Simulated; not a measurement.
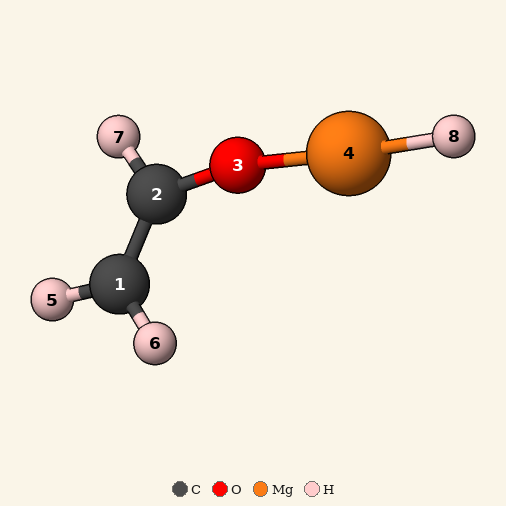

The computed structure is the end point of a PBE0-D4/def2-TZVP optimisation. No frequency run is at hand to confirm it as a minimum.

Give the bond lengths.

| bond | length (Å) |
| --- | --- |
| C1–C2 | 1.333 |
| C1–H5 | 1.081 |
| C1–H6 | 1.085 |
| C2–O3 | 1.321 |
| C2–H7 | 1.093 |
| O3–Mg4 | 1.783 |
| Mg4–H8 | 1.686 |

Timing: a run of the PBE0-D4/def2-TZVP calculation behind this (8 atoms in its input) took 54 s on 2 threads of AMD EPYC 7571. The host was shared, so the time is rough. The program was a development build.
